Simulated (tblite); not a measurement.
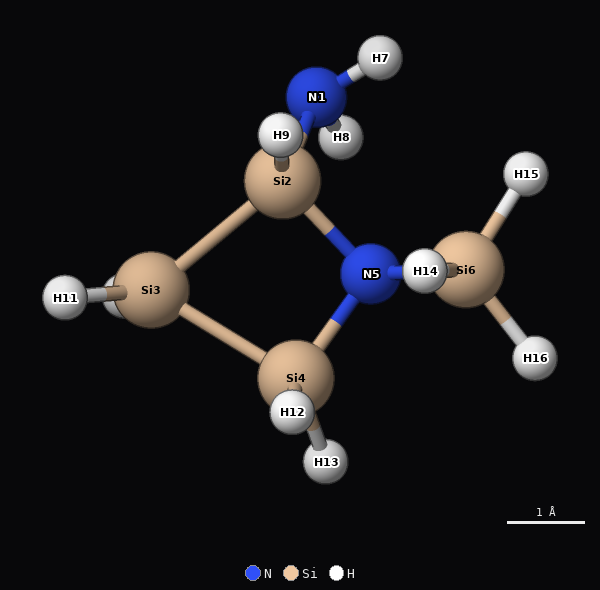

Figure 1. The starting structure (ball-and-stick view, seen at a tilt; atoms are numbered from 1 in the order of the input). Bond lengths as drawn: H–N 1.02 to 1.03 Å, H–Si 1.46 to 1.50 Å, N–Si 1.68 to 1.70 Å and Si–Si 2.30 Å.

# Geometry relaxation of Si4N2H10

Si4N2H10, computed with GFN2-xTB geometry optimisation, gas phase (tblite 0.8.0).

The input
```
{"job": {"xc": "GFN2-xTB", "basis": "xTB", "kind": "relax"}, "charge": 0, "multiplicity": 1}
N      0.316200     2.306900     0.556600
Si     0.528600     0.914600    -0.364100
Si     2.316200    -0.399200     0.257000
Si     0.343600    -1.570300     0.331500
N     -0.563300    -0.133800     0.395200
Si    -1.998600    -0.319500    -0.496300
H     -0.558000     2.762600     0.267600
H      0.149100     2.032200     1.526700
H      0.312800     1.136400    -1.795100
H      2.925800    -0.108700     1.587700
H      3.247400    -0.810200    -0.832800
H      0.132300    -2.373700    -0.897900
H      0.133500    -2.348300     1.598000
H     -1.721900    -0.730800    -1.897000
H     -2.724000     0.981400    -0.486400
H     -2.847500    -1.330600     0.185700
```

The first line tells a small driver script what to run in tblite; the rest is the geometry in Å.

Command:
```bash
OMP_NUM_THREADS=1 python <driver script> task.json out
```

Log
```
step      E/eV     max force
  0    -485.89942    3.572
  1    -486.24494    1.550
  2    -486.40488    1.506
  3    -486.51837    1.394
  4    -486.63761    1.078
  5    -486.72504    0.798
  6    -486.80792    0.603
  7    -486.85565    0.566
  8    -486.89912    0.747
  9    -486.97762    0.832
 10    -487.04905    0.674
 11    -487.09932    0.544
 12    -487.12878    0.381
 13    -487.14769    0.255
 14    -487.16219    0.287
 15    -487.17249    0.253
 16    -487.18118    0.210
 17    -487.19083    0.285
 18    -487.20179    0.279
 19    -487.21151    0.217
 20    -487.21656    0.161
 21    -487.21901    0.125
 22    -487.22150    0.137
 23    -487.22438    0.172
 24    -487.22681    0.151
 25    -487.22825    0.092
 26    -487.22913    0.085
 27    -487.23004    0.108
 28    -487.23143    0.161
 29    -487.23308    0.148
 30    -487.23439    0.092
 31    -487.23520    0.076
 32    -487.23594    0.069
 33    -487.23694    0.107
 34    -487.23817    0.106
 35    -487.23917    0.091
 36    -487.23970    0.066
 37    -487.24000    0.044
 38    -487.24031    0.052
 39    -487.24073    0.058
 40    -487.24115    0.051
 41    -487.24146    0.043
 42    -487.24169    0.040
 43    -487.24190    0.045
 44    -487.24213    0.042
 45    -487.24234    0.038
 46    -487.24252    0.031
 47    -487.24271    0.034
 48    -487.24291    0.037
 49    -487.24305    0.029
 50    -487.24313    0.019
 51    -487.24319    0.018
 52    -487.24327    0.027
 53    -487.24338    0.042
 54    -487.24350    0.041
 55    -487.24358    0.022
 56    -487.24362    0.014
 57    -487.24366    0.016
 58    -487.24373    0.033
 59    -487.24382    0.041
 60    -487.24390    0.029
 61    -487.24393    0.011
 62    -487.24395    0.010
 63    -487.24398    0.019
 64    -487.24401    0.027
 65    -487.24406    0.025
 66    -487.24408    0.012
 67    -487.24410    0.009
 68    -487.24411    0.015
 69    -487.24414    0.027
 70    -487.24419    0.034
 71    -487.24425    0.032
 72    -487.24429    0.015
 73    -487.24430    0.007
 74    -487.24431    0.008
 75    -487.24432    0.013
 76    -487.24434    0.016
 77    -487.24436    0.014
 78    -487.24438    0.009
 79    -487.24439    0.008
 80    -487.24440    0.009
 81    -487.24441    0.008
 82    -487.24443    0.008
 83    -487.24444    0.010
 84    -487.24445    0.010
 85    -487.24446    0.010
 86    -487.24447    0.007
 87    -487.24447    0.006
 88    -487.24448    0.008
 89    -487.24449    0.009
 90    -487.24450    0.010
 91    -487.24451    0.008
 92    -487.24452    0.008
 93    -487.24453    0.009
 94    -487.24454    0.009
 95    -487.24455    0.011
 96    -487.24456    0.009
 97    -487.24457    0.006
 98    -487.24457    0.005
 99    -487.24458    0.006
100    -487.24458    0.006
101    -487.24459    0.007
102    -487.24459    0.007
103    -487.24460    0.004
104    -487.24460    0.004
105    -487.24460    0.004
106    -487.24460    0.004
107    -487.24460    0.004
108    -487.24461    0.005
109    -487.24461    0.008
110    -487.24462    0.011
111    -487.24462    0.012
112    -487.24463    0.009
113    -487.24464    0.007
114    -487.24465    0.008
115    -487.24466    0.011
116    -487.24468    0.014
117    -487.24469    0.011
118    -487.24471    0.009
119    -487.24473    0.010
120    -487.24475    0.017
121    -487.24479    0.024
122    -487.24483    0.023
123    -487.24487    0.013
124    -487.24490    0.009
125    -487.24491    0.009
126    -487.24494    0.013
127    -487.24497    0.016
128    -487.24500    0.014
129    -487.24502    0.012
130    -487.24503    0.010
131    -487.24505    0.012
132    -487.24510    0.016
133    -487.24514    0.015
134    -487.24518    0.011
135    -487.24520    0.010
136    -487.24522    0.010
137    -487.24524    0.014
138    -487.24525    0.014
139    -487.24527    0.010
140    -487.24529    0.008
141    -487.24530    0.008
142    -487.24532    0.010
143    -487.24534    0.009
144    -487.24536    0.010
145    -487.24538    0.008
146    -487.24539    0.011
147    -487.24540    0.011
148    -487.24542    0.008
149    -487.24543    0.009
150    -487.24545    0.012
151    -487.24545    0.014
152    -487.24546    0.012
153    -487.24547    0.011
154    -487.24548    0.009
155    -487.24550    0.013
156    -487.24552    0.012
157    -487.24553    0.009
158    -487.24555    0.013
159    -487.24558    0.017
160    -487.24563    0.027
161    -487.24571    0.037
162    -487.24554    0.056
163    -487.24581    0.020
164    -487.24586    0.014
165    -487.24597    0.036
166    -487.24603    0.035
167    -487.24625    0.023
168    -487.24634    0.018
169    -487.24641    0.027
170    -487.24652    0.046
171    -487.24662    0.031
172    -487.24678    0.029
173    -487.24682    0.019
174    -487.24689    0.016
175    -487.24699    0.020
176    -487.24703    0.020
177    -487.24712    0.020
178    -487.24717    0.016
179    -487.24721    0.018
180    -487.24724    0.022
181    -487.24729    0.023
182    -487.24733    0.014
183    -487.24735    0.009
184    -487.24736    0.006
185    -487.24737    0.007
186    -487.24738    0.009
187    -487.24739    0.009
188    -487.24742    0.010
189    -487.24744    0.010
190    -487.24745    0.008
191    -487.24747    0.008
192    -487.24748    0.008
193    -487.24749    0.010
194    -487.24750    0.008
195    -487.24751    0.009
196    -487.24752    0.008
197    -487.24753    0.010
198    -487.24755    0.009
199    -487.24756    0.007
200    -487.24756    0.005
201    -487.24757    0.007
202    -487.24758    0.009
203    -487.24759    0.009
204    -487.24760    0.006
205    -487.24761    0.006
206    -487.24761    0.005
207    -487.24761    0.005
208    -487.24762    0.005
209    -487.24762    0.005
210    -487.24763    0.005
211    -487.24763    0.004
212    -487.24764    0.005
213    -487.24764    0.005
214    -487.24765    0.007
215    -487.24766    0.008
216    -487.24767    0.008
217    -487.24768    0.008
218    -487.24769    0.007
219    -487.24770    0.007
220    -487.24770    0.011
221    -487.24771    0.009
222    -487.24772    0.005
223    -487.24772    0.003
```

Trajectory as extended XYZ (Å, eV, eV/Å), 12 frames, from step=0 to step=223
```
16
Properties=species:S:1:pos:R:3:forces:R:3 step=0 energy=-485.89942
N     0.3162    2.3069    0.5566   -1.1160   1.8030   0.8470
Si    0.5286    0.9146   -0.3641    2.2500   1.2520  -1.5100
Si    2.3162   -0.3992    0.2570    0.2000   0.0450  -0.0610
Si    0.3436   -1.5703    0.3315    1.3450  -3.0990   1.1610
N    -0.5633   -0.1338    0.3952   -1.3290  -1.0180  -0.0370
Si   -1.9986   -0.3195   -0.4963   -2.0770   0.0310  -0.2180
H    -0.5580    2.7626    0.2676    0.5680   0.1740   0.2700
H     0.1491    2.0322    1.5267    0.2080   0.3350  -0.2150
H     0.3128    1.1364   -1.7951   -0.0930   0.0870   0.0190
H     2.9258   -0.1087    1.5877    0.0660  -0.1160  -0.5410
H     3.2474   -0.8102   -0.8328   -0.0460   0.1840   0.4930
H     0.1323   -2.3737   -0.8979   -0.0960   0.0590   0.3400
H     0.1335   -2.3483    1.5980   -0.3040   0.2020  -0.5860
H    -1.7219   -0.7308   -1.8970   -0.1720   0.1080   0.2800
H    -2.7240    0.9814   -0.4864    0.2770  -0.3120  -0.0360
H    -2.8475   -1.3306    0.1857    0.3190   0.2650  -0.2070
16
Properties=species:S:1:pos:R:3:forces:R:3 step=20 energy=-487.21656
N     0.2292    2.4269    0.5864   -0.0150  -0.0420   0.0120
Si    0.5847    1.0126   -0.3340    0.0550   0.0200  -0.0660
Si    2.3002   -0.3992    0.2945    0.0580  -0.1140   0.0470
Si    0.4582   -1.8342    0.3435    0.0740   0.0180  -0.0730
N    -0.4678   -0.4030   -0.1223    0.0090   0.0390   0.0110
Si   -2.1299   -0.3928   -0.5843    0.0000  -0.0190  -0.0400
H    -0.5458    2.9955    0.2821   -0.0070   0.0090   0.0590
H     0.2313    2.3676    1.5911   -0.0070   0.0180   0.0460
H     0.4191    1.5216   -1.6915    0.0030   0.0280  -0.1590
H     3.1035   -0.1323    1.4973   -0.0500  -0.0040   0.0940
H     3.3504   -0.7223   -0.6853   -0.0230   0.0190  -0.0630
H     0.2825   -2.8900   -0.6673    0.0300   0.0330  -0.0340
H    -0.1079   -2.4129    1.5644   -0.0500   0.0250   0.1280
H    -2.2211   -0.7490   -2.0056   -0.0710  -0.0060   0.0070
H    -2.6358    0.9683   -0.3802   -0.0150  -0.0160   0.0140
H    -2.8584   -1.3479    0.2475    0.0080  -0.0070   0.0160
16
Properties=species:S:1:pos:R:3:forces:R:3 step=40 energy=-487.24115
N     0.2421    2.3950    0.5835   -0.0040   0.0040   0.0060
Si    0.6123    1.0260   -0.4012   -0.0500   0.0060  -0.0080
Si    2.3006   -0.3900    0.3068    0.0130  -0.0480   0.0040
Si    0.4562   -1.8057    0.3282    0.0150   0.0090   0.0150
N    -0.4533   -0.3876   -0.2042    0.0000   0.0290  -0.0340
Si   -2.1362   -0.3996   -0.5925    0.0010   0.0120   0.0150
H    -0.5561    2.9610    0.3408   -0.0010  -0.0170  -0.0160
H     0.2758    2.2909    1.5852    0.0170  -0.0110  -0.0010
H     0.4657    1.5493   -1.7628   -0.0070   0.0060   0.0160
H     3.0343   -0.1703    1.5635   -0.0060   0.0340   0.0180
H     3.3667   -0.6859   -0.6625    0.0270  -0.0030  -0.0060
H     0.3151   -2.8858   -0.6568   -0.0140  -0.0190  -0.0170
H    -0.1427   -2.3103    1.5732   -0.0020  -0.0030  -0.0030
H    -2.3400   -0.7659   -2.0002    0.0060   0.0020   0.0230
H    -2.6540    0.9526   -0.3544    0.0010  -0.0200  -0.0020
H    -2.7941   -1.3649    0.2897    0.0040   0.0190  -0.0130
16
Properties=species:S:1:pos:R:3:forces:R:3 step=60 energy=-487.24390
N     0.2484    2.3807    0.5789    0.0000  -0.0010  -0.0010
Si    0.6168    1.0236   -0.4233   -0.0060   0.0020  -0.0040
Si    2.3024   -0.3930    0.3014   -0.0040   0.0030   0.0020
Si    0.4551   -1.8066    0.3120    0.0100  -0.0020   0.0270
N    -0.4483   -0.3896   -0.2305    0.0000   0.0040   0.0000
Si   -2.1370   -0.3957   -0.5888   -0.0030   0.0080   0.0020
H    -0.5715    2.9257    0.3608    0.0000  -0.0060  -0.0010
H     0.3126    2.2697    1.5784    0.0070   0.0010  -0.0020
H     0.4542    1.5665   -1.7748   -0.0030  -0.0060   0.0040
H     2.9876   -0.1194    1.5767    0.0030  -0.0020   0.0040
H     3.4062   -0.6964   -0.6236   -0.0030   0.0040   0.0020
H     0.2998   -2.8927   -0.6649    0.0020  -0.0130  -0.0150
H    -0.1408   -2.3020    1.5634    0.0040   0.0030  -0.0130
H    -2.3590   -0.7674   -1.9911   -0.0040  -0.0020   0.0080
H    -2.6474    0.9575   -0.3467   -0.0050   0.0000  -0.0030
H    -2.7869   -1.3518    0.3085    0.0010   0.0080  -0.0100
16
Properties=species:S:1:pos:R:3:forces:R:3 step=81 energy=-487.24441
N     0.2508    2.3795    0.5710   -0.0020   0.0010   0.0030
Si    0.6140    1.0188   -0.4275    0.0050   0.0010  -0.0010
Si    2.3000   -0.3903    0.3082    0.0010  -0.0010   0.0030
Si    0.4571   -1.8110    0.3090    0.0040   0.0040   0.0060
N    -0.4502   -0.3943   -0.2296   -0.0030  -0.0010   0.0000
Si   -2.1393   -0.3908   -0.5865   -0.0050   0.0010   0.0010
H    -0.5875    2.9038    0.3744   -0.0030   0.0010  -0.0030
H     0.3500    2.2804    1.5687    0.0020   0.0040   0.0050
H     0.4418    1.5539   -1.7802    0.0020   0.0020  -0.0050
H     2.9762   -0.1117    1.5879   -0.0020  -0.0020  -0.0020
H     3.4121   -0.6846   -0.6095   -0.0030  -0.0010   0.0010
H     0.3197   -2.8910   -0.6787   -0.0040  -0.0040  -0.0020
H    -0.1443   -2.3178    1.5523    0.0020   0.0000  -0.0080
H    -2.3693   -0.7700   -1.9854    0.0020  -0.0050   0.0040
H    -2.6408    0.9677   -0.3554    0.0010   0.0000   0.0000
H    -2.7979   -1.3336    0.3178    0.0030   0.0000  -0.0020
16
Properties=species:S:1:pos:R:3:forces:R:3 step=101 energy=-487.24459
N     0.2484    2.3853    0.5671    0.0000   0.0010   0.0020
Si    0.6156    1.0213   -0.4255    0.0040   0.0000   0.0000
Si    2.2987   -0.3908    0.3124    0.0030   0.0020  -0.0010
Si    0.4568   -1.8110    0.3017    0.0020  -0.0010  -0.0030
N    -0.4496   -0.3912   -0.2297   -0.0020   0.0000  -0.0010
Si   -2.1393   -0.3915   -0.5831   -0.0040   0.0000   0.0000
H    -0.6017    2.8938    0.3792    0.0000   0.0010  -0.0020
H     0.3668    2.2997    1.5640   -0.0010  -0.0010   0.0020
H     0.4494    1.5530   -1.7807    0.0000   0.0010  -0.0010
H     2.9707   -0.1190    1.5956   -0.0010   0.0000  -0.0010
H     3.4127   -0.6842   -0.6030    0.0010   0.0000   0.0000
H     0.3190   -2.8851   -0.6930    0.0000  -0.0010  -0.0020
H    -0.1485   -2.3260    1.5388   -0.0020  -0.0040   0.0050
H    -2.3722   -0.7880   -1.9766    0.0010   0.0000   0.0030
H    -2.6404    0.9689   -0.3631    0.0010   0.0000  -0.0030
H    -2.7941   -1.3261    0.3323   -0.0010   0.0000   0.0010
16
Properties=species:S:1:pos:R:3:forces:R:3 step=121 energy=-487.24479
N     0.2462    2.3891    0.5700   -0.0040  -0.0080   0.0010
Si    0.6166    1.0226   -0.4182    0.0000   0.0040  -0.0010
Si    2.2996   -0.3921    0.3128    0.0020  -0.0060   0.0000
Si    0.4588   -1.8150    0.2885    0.0150   0.0000  -0.0190
N    -0.4499   -0.3898   -0.2248   -0.0010   0.0100  -0.0080
Si   -2.1403   -0.3909   -0.5756   -0.0050  -0.0020   0.0010
H    -0.5990    2.9018    0.3704    0.0080  -0.0020   0.0080
H     0.3512    2.3020    1.5685   -0.0050   0.0030  -0.0070
H     0.4599    1.5540   -1.7747   -0.0050   0.0000  -0.0020
H     2.9629   -0.1262    1.6016    0.0040  -0.0020   0.0020
H     3.4197   -0.6774   -0.5984   -0.0070   0.0020   0.0050
H     0.3200   -2.8767   -0.7201    0.0030   0.0060   0.0050
H    -0.1422   -2.3476    1.5193   -0.0110  -0.0040   0.0150
H    -2.3774   -0.8329   -1.9548    0.0000   0.0040   0.0070
H    -2.6323    0.9790   -0.3981    0.0060  -0.0050  -0.0060
H    -2.8015   -1.2911    0.3699    0.0020   0.0010   0.0010
16
Properties=species:S:1:pos:R:3:forces:R:3 step=141 energy=-487.24530
N     0.2415    2.3893    0.5800   -0.0050  -0.0040   0.0000
Si    0.6194    1.0273   -0.4111   -0.0010   0.0000  -0.0020
Si    2.2994   -0.3912    0.3211    0.0010  -0.0050   0.0000
Si    0.4656   -1.8208    0.2531   -0.0010   0.0050   0.0060
N    -0.4454   -0.3881   -0.2355   -0.0010   0.0050  -0.0050
Si   -2.1410   -0.3910   -0.5597   -0.0040  -0.0020   0.0020
H    -0.5905    2.9158    0.3626   -0.0010   0.0020   0.0050
H     0.3185    2.2940    1.5802    0.0030  -0.0030  -0.0020
H     0.4705    1.5643   -1.7668    0.0030   0.0000   0.0030
H     2.9460   -0.1486    1.6229    0.0010   0.0040   0.0020
H     3.4322   -0.6568   -0.5792    0.0010  -0.0010  -0.0040
H     0.3414   -2.8576   -0.7821   -0.0010  -0.0040  -0.0020
H    -0.1491   -2.3856    1.4639    0.0010   0.0030  -0.0020
H    -2.4123   -0.9517   -1.8878    0.0060   0.0000   0.0000
H    -2.6004    0.9994   -0.4987   -0.0010  -0.0030  -0.0030
H    -2.8033   -1.1897    0.4734   -0.0030   0.0020   0.0020
16
Properties=species:S:1:pos:R:3:forces:R:3 step=162 energy=-487.24554
N     0.2361    2.3789    0.6151   -0.0050  -0.0060   0.0140
Si    0.6227    1.0396   -0.4030    0.0000  -0.0040  -0.0020
Si    2.3004   -0.3870    0.3175    0.0170  -0.0020   0.0110
Si    0.4677   -1.8157    0.2212    0.0040  -0.0010   0.0200
N    -0.4417   -0.3790   -0.2578   -0.0080  -0.0020   0.0070
Si   -2.1418   -0.3928   -0.5566   -0.0400   0.0070  -0.0160
H    -0.5894    2.9164    0.4004   -0.0030   0.0010  -0.0040
H     0.2911    2.2471    1.6127    0.0050   0.0130   0.0010
H     0.4926    1.5980   -1.7510   -0.0100   0.0080  -0.0020
H     2.9489   -0.1588    1.6216   -0.0150  -0.0010   0.0020
H     3.4378   -0.6414   -0.5799    0.0020  -0.0060  -0.0160
H     0.3481   -2.8374   -0.8273    0.0020  -0.0210  -0.0280
H    -0.1584   -2.4033    1.4153    0.0040   0.0120   0.0100
H    -2.4336   -1.1330   -1.7911    0.0090   0.0240   0.0390
H    -2.5729    1.0042   -0.6850    0.0140  -0.0500   0.0030
H    -2.8153   -1.0270    0.5843    0.0250   0.0280  -0.0410
16
Properties=species:S:1:pos:R:3:forces:R:3 step=182 energy=-487.24733
N     0.2290    2.3566    0.6736   -0.0010   0.0060   0.0020
Si    0.6149    1.0505   -0.3875    0.0130   0.0050   0.0040
Si    2.3038   -0.3850    0.2922    0.0000  -0.0020  -0.0050
Si    0.4653   -1.8093    0.2260    0.0110  -0.0020  -0.0030
N    -0.4399   -0.3783   -0.2752   -0.0020  -0.0060  -0.0030
Si   -2.1356   -0.3949   -0.5968   -0.0100   0.0050   0.0010
H    -0.6142    2.8804    0.4968   -0.0010  -0.0020  -0.0040
H     0.3274    2.2173    1.6666    0.0040  -0.0030   0.0030
H     0.4545    1.6519   -1.7134    0.0000  -0.0020  -0.0040
H     2.9773   -0.1569    1.5833   -0.0040  -0.0040  -0.0020
H     3.4179   -0.6431   -0.6348   -0.0070   0.0050   0.0070
H     0.3357   -2.8544   -0.8004   -0.0050   0.0060   0.0050
H    -0.1485   -2.3632    1.4430    0.0020   0.0000  -0.0010
H    -2.4173   -1.2750   -1.7343    0.0000   0.0000   0.0030
H    -2.5336    0.9817   -0.8995    0.0020  -0.0060  -0.0010
H    -2.8444   -0.8692    0.5969    0.0000  -0.0010  -0.0020
16
Properties=species:S:1:pos:R:3:forces:R:3 step=202 energy=-487.24758
N     0.2266    2.3506    0.6894    0.0020   0.0050  -0.0010
Si    0.6155    1.0555   -0.3839   -0.0050  -0.0060   0.0030
Si    2.3035   -0.3838    0.2868    0.0070  -0.0020   0.0010
Si    0.4670   -1.8086    0.2112    0.0020   0.0010  -0.0030
N    -0.4380   -0.3764   -0.2870   -0.0010  -0.0030  -0.0010
Si   -2.1354   -0.3946   -0.6007    0.0030   0.0080   0.0040
H    -0.6218    2.8689    0.5217   -0.0020   0.0010  -0.0010
H     0.3340    2.2055    1.6806    0.0000  -0.0020   0.0020
H     0.4551    1.6666   -1.7052   -0.0020   0.0010  -0.0020
H     2.9680   -0.1681    1.5846    0.0010   0.0000   0.0000
H     3.4237   -0.6277   -0.6356   -0.0020   0.0000   0.0000
H     0.3252   -2.8519   -0.8145    0.0020   0.0010   0.0020
H    -0.1381   -2.3614    1.4332   -0.0030  -0.0020   0.0000
H    -2.4249   -1.3388   -1.6828   -0.0020   0.0020  -0.0010
H    -2.5200    0.9664   -0.9802    0.0000  -0.0060  -0.0020
H    -2.8480   -0.7934    0.6188   -0.0010   0.0010   0.0000
16
Properties=species:S:1:pos:R:3:forces:R:3 step=223 energy=-487.24772
N     0.2207    2.3440    0.7066   -0.0010   0.0000   0.0010
Si    0.6140    1.0579   -0.3763    0.0000   0.0010   0.0000
Si    2.3048   -0.3823    0.2858    0.0000  -0.0010   0.0000
Si    0.4722   -1.8113    0.1939   -0.0020   0.0000   0.0020
N    -0.4354   -0.3779   -0.2968   -0.0010  -0.0010  -0.0010
Si   -2.1347   -0.3902   -0.5997   -0.0020   0.0000  -0.0010
H    -0.6265    2.8645    0.5399    0.0000  -0.0010  -0.0020
H     0.3235    2.1894    1.6969    0.0000   0.0000   0.0000
H     0.4539    1.6797   -1.6929    0.0000   0.0010   0.0000
H     2.9661   -0.1766    1.5867    0.0020   0.0010   0.0010
H     3.4263   -0.6159   -0.6372    0.0030  -0.0010  -0.0010
H     0.3394   -2.8471   -0.8406   -0.0010   0.0020   0.0000
H    -0.1374   -2.3768    1.4081    0.0000   0.0000  -0.0010
H    -2.4421   -1.4065   -1.6084    0.0000   0.0000   0.0020
H    -2.5008    0.9445   -1.0769    0.0010  -0.0010   0.0010
H    -2.8515   -0.6865    0.6472    0.0020   0.0000  -0.0020
```

Results in brief

- outcome: converged
- total energy: −487.2477 eV
- hardware: 1 CPU thread, shared host
- wall time: 1.5 s
- peak memory: 0.18 GiB

Hardware: one thread of Arm Neoverse V2. The machine was shared with other jobs.
